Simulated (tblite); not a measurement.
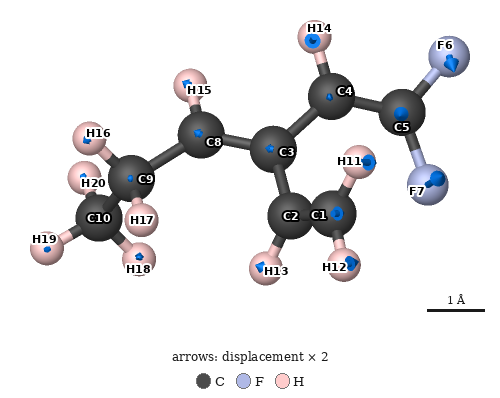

This is a relaxation of C8H10F2. The starting structure is drawn; blue arrows show the displacements, magnified 2 times. The two geometries are superimposed by the best rigid fit.

A ball-and-stick model, seen from a free direction.

Level of theory: GFN2-xTB geometry optimisation, gas phase (tblite 0.8.0). 

Q: What did the optimiser do to the structure, and how much energy did it gain?

A: The atom that moves furthest after the best rigid fit is F7 (0.39 Å). By element the largest moves are F 0.39 Å, H 0.26 Å, C 0.17 Å. Some distances before and after: C5–F7 1.361 → 1.327 Å, C9–C10 1.511 → 1.531 Å, C4–H14 1.097 → 1.080 Å, C5–F6 1.351 → 1.335 Å. Among the angles between lasting bonds that change: F6–C5–F7 118.9° → 108.8°, C4–C5–F7 120.9° → 128.1°, C2–C3–C4 122.1° → 119.0°. The energy falls by 22.5 kJ/mol in 67 geometry steps.

The GFN2-xTB geometry optimisation behind this (20 atoms in its input) took 0.4 s on one thread of Arm Neoverse V2, with a peak memory of 0.18 GiB. The host was shared, so the time is rough.
